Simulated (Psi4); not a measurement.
C2H2Cl2Sn: energy and gradient calculation

The run: energy and gradient calculation of C2H2Cl2Sn. Method and program: HF/def2-TZVP, RHF, core potentials def2 (Psi4 1.11).

The geometry comes from this level: PBE0-D4/def2-TZVP.

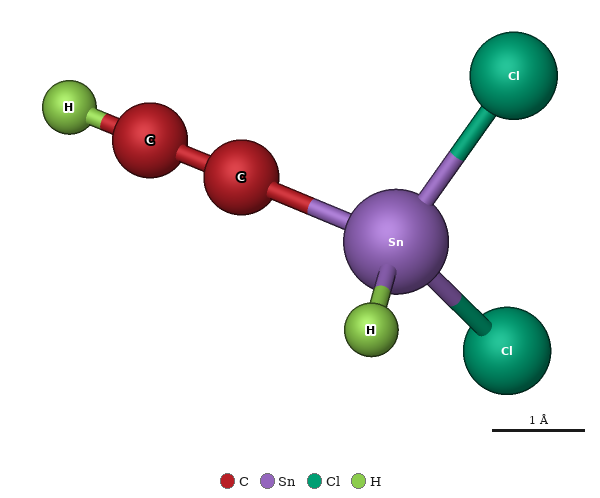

Fig. 1: The structure (ball-and-stick view, seen at a tilt). Sticks mark near contacts. Bond lengths as drawn: Cl–Sn 2.31 Å, C–C 1.20 Å, C–H 1.07 Å, C–Sn 2.06 Å and H–Sn 1.69 Å.

### Key numbers

```tsv
quantity	value
outcome	converged
total energy	−1209.335509 hartree
basis functions	198
largest force	2.186 eV/Å
HOMO	−11.60 eV
LUMO	2.07 eV
dipole moment	2.96 D
hardware	1 thread of Intel Xeon (Sapphire Rapids), 16 GiB of memory available, shared host
wall time	10 s
peak memory	0.46 GiB
```

### Input file (job.dat)
```
memory 1600 MB

molecule {
  0 1
  C     -1.668000     1.349700     0.386500
  C     -0.744900     0.592400     0.224500
  Sn     0.833800    -0.704500    -0.025300
  Cl     0.163900    -2.365900    -1.482000
  Cl     2.540200     0.448400    -1.069500
  H     -2.485300     2.020900     0.525300
  H      1.421600    -1.409000     1.394900
  units angstrom
  symmetry c1
}

set basis def2-TZVP
set scf_type df
set guess sapgau

gradient("hf")
```

Launched with:
```bash
psi4 -i job.dat -o job.out -n 1
```

### The program's output
```
Psi4 1.11 release

gradient() will perform analytic gradient computation.

   => Loading Basis Set <=

    Name: DEF2-TZVP
    Role: ORBITAL
    Keyword: BASIS

    !!!  WARNING: ECP capability is in beta. Please check occupations closely.  !!!

         ---------------------------------------------------------
                                   SCF
                              RHF Reference
                        1 Threads,   1525 MiB Core
         ---------------------------------------------------------

  ==> Geometry <==

    Molecular point group: c1
    Full point group: C1

    Geometry (in Angstrom), charge = 0, multiplicity = 1:

       Center              X                  Y                   Z               Mass
    ------------   -----------------  -----------------  -----------------  -----------------
         C           -2.430115689823     1.940845253186     0.770966950137    12.000000000000
         C           -1.507015689823     1.183545253186     0.608966950137    12.000000000000
         SN           0.071684310177    -0.113354746814     0.359166950137   119.902201630000
         CL          -0.598215689823    -1.774754746814    -1.097533049863    34.968852682000
         CL           1.778084310177     1.039545253186    -0.685033049863    34.968852682000
         H           -3.247415689823     2.612045253186     0.909766950137     1.007825032230
         H            0.659484310177    -0.817854746814     1.779366950137     1.007825032230

  Running in c1 symmetry.

  Rotational constants: A =      0.05874  B =      0.05594  C =      0.03408 [cm^-1]
  Rotational constants: A =   1760.92163  B =   1677.17088  C =   1021.57396 [MHz]
  Nuclear repulsion =  362.697049303029701

  Charge       = 0
  Multiplicity = 1
  Electrons    = 70
  Nalpha       = 35
  Nbeta        = 35

  ==> Algorithm <==

  SCF Algorithm Type is DF.
  DIIS enabled.
  MOM disabled.
  Fractional occupation disabled.
  Guess Type is SAPGAU.
  Energy threshold   = 1.00e-08
  Density threshold  = 1.00e-08
  Integral threshold = 1.00e-12

  ==> Primary Basis <==

  Basis Set: DEF2-TZVP
    Blend: DEF2-TZVP
    Number of shells: 72
    Number of basis functions: 198
    Number of Cartesian functions: 227
    Spherical Harmonics?: true
    Max angular momentum: 3

  Core potential: DEF2-TZVP
    Number of shells: 4
    Number of ECP primitives: 18
    Number of ECP core electrons: 28
    Max angular momentum: 3

   => Loading Basis Set <=

    Name: (DEF2-TZVP AUX)
    Role: JKFIT
    Keyword: DF_BASIS_SCF

   => Loading Basis Set <=

    Name: SAP_HELFEM_LARGE
    Role: ORBITAL
    Keyword: SAPGAU_BASIS

  ==> Integral Setup <==

  DFHelper Memory: AOs need 0.192 GiB; user supplied 1.118 GiB.
  SCF_SUBTYPE=INCORE selected. In-core MEM_DF algorithm will be used.
  Using in-core AOs.

  ==> MemDFJK: Density-Fitted J/K Matrices <==

    J tasked:                   Yes
    K tasked:                   Yes
    wK tasked:                   No
    Memory [MiB]:              1144
    Algorithm:                 Core
    Schwarz Cutoff:           1E-12
    Mask sparsity (%):       7.3615
    Fitting Condition:        1E-10

   => Auxiliary Basis Set <=

  Basis Set: (DEF2-TZVP AUX)
    Blend: DEF2-UNIVERSAL-JKFIT
    Number of shells: 184
    Number of basis functions: 660
    Number of Cartesian functions: 837
    Spherical Harmonics?: true
    Max angular momentum: 5

  Minimum eigenvalue in the overlap matrix is 2.4347837438E-05.
  Reciprocal condition number of the overlap matrix is 4.0251322597E-06.
    Using symmetric orthogonalization.

  ==> Pre-Iterations <==

   -------------------------------------------------------
    Irrep   Nso     Nmo     Nalpha   Nbeta   Ndocc  Nsocc
   -------------------------------------------------------
     A        198     198      35      35      35       0
   -------------------------------------------------------
    Total     198     198      35      35      35       0
   -------------------------------------------------------

  ==> Iterations <==

                           Total Energy        Delta E     RMS |[F,P]|

   @DF-RHF iter   1:  -940.98268686668052   -9.40983e+02   4.94734e-02 DIIS/ADIIS
   @DF-RHF iter   2:  -988.22818207935279   -4.72455e+01   5.93488e-02 DIIS/ADIIS
   @DF-RHF iter   3: -1194.04387111538040   -2.05816e+02   2.68057e-02 DIIS/ADIIS
   @DF-RHF iter   4: -1196.94844614169369   -2.90458e+00   2.28061e-02 DIIS/ADIIS
   @DF-RHF iter   5: -1208.14666178688094   -1.11982e+01   6.18547e-03 DIIS/ADIIS
   @DF-RHF iter   6: -1209.18972375453336   -1.04306e+00   2.91161e-03 DIIS/ADIIS
   @DF-RHF iter   7: -1209.32130158724271   -1.31578e-01   7.10572e-04 DIIS/ADIIS
   @DF-RHF iter   8: -1209.33365151166458   -1.23499e-02   2.32886e-04 DIIS/ADIIS
   @DF-RHF iter   9: -1209.33537760042873   -1.72609e-03   6.60608e-05 DIIS
   @DF-RHF iter  10: -1209.33549671082119   -1.19110e-04   1.79093e-05 DIIS
   @DF-RHF iter  11: -1209.33550734216169   -1.06313e-05   4.88430e-06 DIIS
   @DF-RHF iter  12: -1209.33550850921961   -1.16706e-06   1.87819e-06 DIIS
   @DF-RHF iter  13: -1209.33550875770970   -2.48490e-07   8.47662e-07 DIIS
   @DF-RHF iter  14: -1209.33550882153372   -6.38240e-08   4.27304e-07 DIIS
   @DF-RHF iter  15: -1209.33550884224928   -2.07156e-08   2.15163e-07 DIIS
   @DF-RHF iter  16: -1209.33550885003774   -7.78846e-09   6.50565e-08 DIIS
   @DF-RHF iter  17: -1209.33550885062436   -5.86624e-10   1.70030e-08 DIIS
   @DF-RHF iter  18: -1209.33550885064460   -2.02363e-11   5.37127e-09 DIIS
  Energy and wave function converged.

  ==> Post-Iterations <==

    Orbital Energies [Eh]
    ---------------------

    Doubly Occupied:

       1A   -104.828891     2A   -104.828873     3A    -11.265611
       4A    -11.248604     5A    -10.557696     6A    -10.557677
       7A     -8.024295     8A     -8.024276     9A     -8.023229
      10A     -8.023210    11A     -8.023208    12A     -8.023189
      13A     -5.934083    14A     -4.126115    15A     -4.124853
      16A     -4.122307    17A     -1.400241    18A     -1.398076
      19A     -1.393659    20A     -1.388537    21A     -1.388197
      22A     -1.090411    23A     -1.070244    24A     -1.043409
      25A     -0.766558    26A     -0.699344    27A     -0.561272
      28A     -0.524455    29A     -0.518345    30A     -0.472120
      31A     -0.469952    32A     -0.458949    33A     -0.457254
      34A     -0.426997    35A     -0.426452

    Virtual:

      36A      0.076100    37A      0.076754    38A      0.103962
      39A      0.130220    40A      0.147204    41A      0.150497
      42A      0.159957    43A      0.195478    44A      0.213942
      45A      0.231393    46A      0.232619    47A      0.280706
      48A      0.317277    49A      0.324558    50A      0.329361
      51A      0.356017    52A      0.403845    53A      0.414969
      54A      0.418148    55A      0.447672    56A      0.480724
      57A      0.483082    58A      0.486609    59A      0.489051
      60A      0.511373    61A      0.514661    62A      0.531438
      63A      0.560749    64A      0.561810    65A      0.589917
      66A      0.618544    67A      0.636048    68A      0.657882
      69A      0.673295    70A      0.695243    71A      0.696631
      72A      0.708525    73A      0.723472    74A      0.731073
      75A      0.748394    76A      0.779715    77A      0.787523
      78A      0.807290    79A      0.835556    80A      0.906225
      81A      0.934491    82A      0.962192    83A      1.022965
      84A      1.031366    85A      1.046199    86A      1.097213
      87A      1.107520    88A      1.139499    89A      1.140516
      90A      1.183607    91A      1.187529    92A      1.201163
      93A      1.210204    94A      1.210501    95A      1.238080
      96A      1.242463    97A      1.286357    98A      1.318710
      99A      1.331486   100A      1.462995   101A      1.524237
     102A      1.534597   103A      1.587118   104A      1.712807
     105A      1.721663   106A      1.773496   107A      1.796696
     108A      1.880697   109A      1.896906   110A      1.897392
     111A      1.932219   112A      1.972305   113A      2.108351
     114A      2.109864   115A      2.115328   116A      2.130176
     117A      2.166963   118A      2.194827   119A      2.225486
     120A      2.230461   121A      2.238397   122A      2.249383
     123A      2.285416   124A      2.308901   125A      2.361544
     126A      2.376450   127A      2.381059   128A      2.397671
     129A      2.407881   130A      2.410362   131A      2.411222
     132A      2.420120   133A      2.426591   134A      2.437646
     135A      2.442180   136A      2.480706   137A      2.499632
     138A      2.541398   139A      2.544683   140A      2.563138
     141A      2.565322   142A      2.569397   143A      2.579017
     144A      2.604170   145A      2.620453   146A      2.662775
     147A      2.730310   148A      2.736864   149A      2.771552
     150A      2.788643   151A      2.800580   152A      2.826570
     153A      2.872256   154A      2.901008   155A      2.915048
     156A      2.953607   157A      2.977665   158A      3.001752
     159A      3.034553   160A      3.089022   161A      3.109957
     162A      3.158396   163A      3.193939   164A      3.215551
     165A      3.226598   166A      3.238374   167A      3.325618
     168A      3.326338   169A      3.434083   170A      3.435830
     171A      3.445193   172A      3.460811   173A      3.717654
     174A      3.938939   175A      3.943032   176A      4.071344
     177A      4.083089   178A      4.285065   179A      4.562820
     180A      4.980073   181A      4.981253   182A      5.200813
     183A      5.661297   184A     11.487544   185A     11.487836
     186A     11.507794   187A     11.527574   188A     11.700823
     189A     11.703855   190A     23.187354   191A     23.838485
     192A     25.722736   193A     25.777579   194A     37.278212
     195A     37.514520   196A     37.516805   197A     38.010722
     198A    114.153885

    Final Occupation by Irrep:
              A
    DOCC [    35 ]
    NA   [    35 ]
    NB   [    35 ]

  @DF-RHF Final Energy: -1209.33550885064460

   => Energetics <=

    Nuclear Repulsion Energy =            362.6970493030297007
    One-Electron Energy =               -2472.6839387587201600
    Two-Electron Energy =                 900.6513806050456878
    Total Energy =                      -1209.3355088506446009

Computation Completed

Properties will be evaluated at   0.000000,   0.000000,   0.000000 [a0]

Properties computed using the SCF density matrix

 Multipole Moments:

 ------------------------------------------------------------------------------------
     Multipole            Electronic (a.u.)      Nuclear  (a.u.)        Total (a.u.)
 ------------------------------------------------------------------------------------

 L = 1.  Multiply by 2.5417464519 to convert [e a0] to [Debye]
 Dipole X            :          8.0930082           -8.6471945           -0.5541863
 Dipole Y            :        -10.1587409           10.4845175            0.3257766
 Dipole Z            :         22.5784165          -21.6056422            0.9727742
 Magnitude           :                                                    1.1659942

 ------------------------------------------------------------------------------------

	total time  =          4 seconds =       0.07 minutes

         ------------------------------------------------------------
                                   SCF GRAD
         ------------------------------------------------------------

  ==> Geometry <==

    Molecular point group: c1
    Full point group: C1

    Geometry (in Angstrom), charge = 0, multiplicity = 1:

       Center              X                  Y                   Z               Mass
    ------------   -----------------  -----------------  -----------------  -----------------
         C           -2.430115689823     1.940845253186     0.770966950137    12.000000000000
         C           -1.507015689823     1.183545253186     0.608966950137    12.000000000000
         SN           0.071684310177    -0.113354746814     0.359166950137   119.902201630000
         CL          -0.598215689823    -1.774754746814    -1.097533049863    34.968852682000
         CL           1.778084310177     1.039545253186    -0.685033049863    34.968852682000
         H           -3.247415689823     2.612045253186     0.909766950137     1.007825032230
         H            0.659484310177    -0.817854746814     1.779366950137     1.007825032230

  Nuclear repulsion =  362.697049303029701

  ==> Basis Set <==

  Basis Set: DEF2-TZVP
    Blend: DEF2-TZVP
    Number of shells: 72
    Number of basis functions: 198
    Number of Cartesian functions: 227
    Spherical Harmonics?: true
    Max angular momentum: 3

  Core potential: DEF2-TZVP
    Number of shells: 4
    Number of ECP primitives: 18
    Number of ECP core electrons: 28
    Max angular momentum: 3

  ==> DFJKGrad: Density-Fitted SCF Gradients <==

    Gradient:                    1
    J tasked:                  Yes
    K tasked:                  Yes
    wK tasked:                  No
    Integrals threads:           1
    Memory [MiB]:             1144
    Schwarz Cutoff:          1E-12
    Fitting Condition:       1E-10

   => Auxiliary Basis Set <=

  Basis Set: (DEF2-TZVP AUX)
    Blend: DEF2-UNIVERSAL-JKFIT
    Number of shells: 184
    Number of basis functions: 660
    Number of Cartesian functions: 837
    Spherical Harmonics?: true
    Max angular momentum: 5

  -Total Gradient:
     Atom            X                  Y                   Z
    ------   -----------------  -----------------  -----------------
       1       -0.023391180507     0.019217902503     0.003940123615
       2        0.032546759561    -0.026639356013    -0.006191118521
       3       -0.003309072449     0.002876594165    -0.000699769861
       4        0.000111505735     0.000856153250     0.000330163005
       5       -0.000850886079    -0.000281027747     0.000153884936
       6       -0.005952963463     0.004884475145     0.001090511703
       7        0.000845837192    -0.000914741301     0.001376205134

	total time  =          5 seconds =       0.08 minutes

    Psi4 run time: 0:00:08.89
```

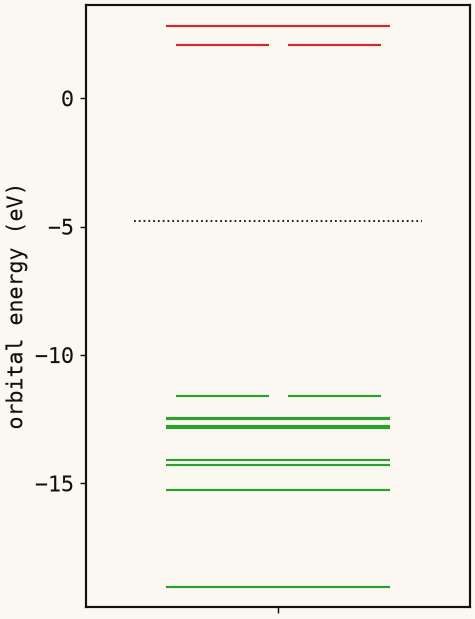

Fig. 2: Orbital energies near the frontier; the dotted line parts filled from empty levels, and levels within 0.02 eV of each other stand side by side. Highest filled −11.60 eV, lowest empty 2.07 eV, 13.67 eV apart.
